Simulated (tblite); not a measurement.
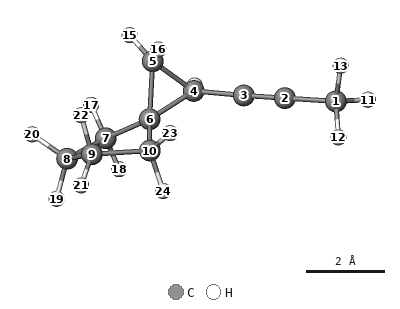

Starting structure of C10H14. The picture is a ball-and-stick view, seen from a free direction.

Computed with GFN2-xTB geometry optimisation, gas phase (tblite 0.8.0).

```xyz
24

C     4.2842   -0.3302    0.8938
C     2.9976   -0.2684    0.1594
C     1.9583   -0.2310   -0.4521
C     0.7012   -0.1700   -1.2325
C    -0.0406    1.1334   -1.1563
C    -0.5577   -0.1077   -0.4671
C    -1.8486   -0.6599   -1.0286
C    -2.8802   -0.2319    0.0078
C    -2.1340    0.4316    1.1347
C    -0.6926   -0.0556    1.0149
H     5.0342   -0.9427    0.3316
H     4.1233   -0.7645    1.8850
H     4.7151    0.7115    0.9250
H     0.6846   -0.6778   -2.2250
H    -0.4626    1.4842   -2.1083
H     0.2659    1.9210   -0.4308
H    -2.0037   -0.1860   -2.0077
H    -1.7987   -1.7680   -1.1302
H    -3.4573   -1.1153    0.3344
H    -3.5721    0.4682   -0.5019
H    -2.5804    0.2559    2.1167
H    -2.0805    1.5399    0.9009
H     0.0057    0.6433    1.5511
H    -0.6729   -1.0600    1.4928
```

What does the optimiser find from here?

Over 141 geometry steps the energy falls by 56.6 kJ/mol. The largest move after the best rigid fit is that of H20, 1.43 Å. By element the largest moves are H 1.43 Å, C 0.62 Å. Among the contacts that change: C3–C4 1.481 → 1.429 Å, C1–H13 1.128 → 1.090 Å, C4–C6 1.475 → 1.512 Å, C1–C2 1.483 → 1.447 Å. Bond angles that change, for instance: C4–C6–C10 126.5° → 120.2°, C6–C5–H16 112.2° → 118.3°, C7–C8–H20 106.7° → 112.6°. Among other motions, torsion angles change about C6–C7 by about 55°, C7–C8 by about 40°, C6–C10 by about 40°.

Final geometry:

```xyz
24

C     4.0132   -0.6106    1.0493
C     2.8334   -0.4381    0.2286
C     1.8636   -0.3013   -0.4650
C     0.6923   -0.1362   -1.2664
C     0.1488    1.2511   -1.5130
C    -0.6020    0.3096   -0.6248
C    -1.9294   -0.2840   -1.0761
C    -2.5978   -0.7416    0.2198
C    -2.1494    0.3113    1.2298
C    -0.6758    0.5287    0.8809
H     4.7188   -1.2783    0.5545
H     3.7392   -1.0398    2.0134
H     4.4973    0.3517    1.2168
H     0.6210   -0.8455   -2.0848
H    -0.2504    1.4687   -2.4936
H     0.6723    2.0788   -1.0572
H    -2.5366    0.4884   -1.5559
H    -1.8008   -1.1006   -1.7871
H    -2.2101   -1.7188    0.5119
H    -3.6810   -0.8100    0.1309
H    -2.2914   -0.0072    2.2616
H    -2.7114    1.2339    1.0732
H    -0.3233    1.5192    1.1685
H    -0.0525   -0.2093    1.3923
```

After the run, drawn alike:

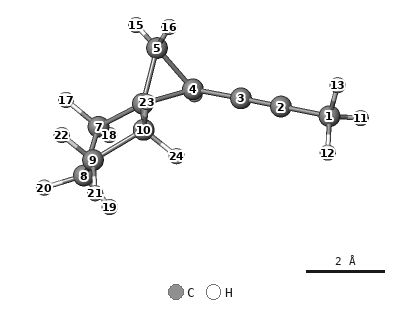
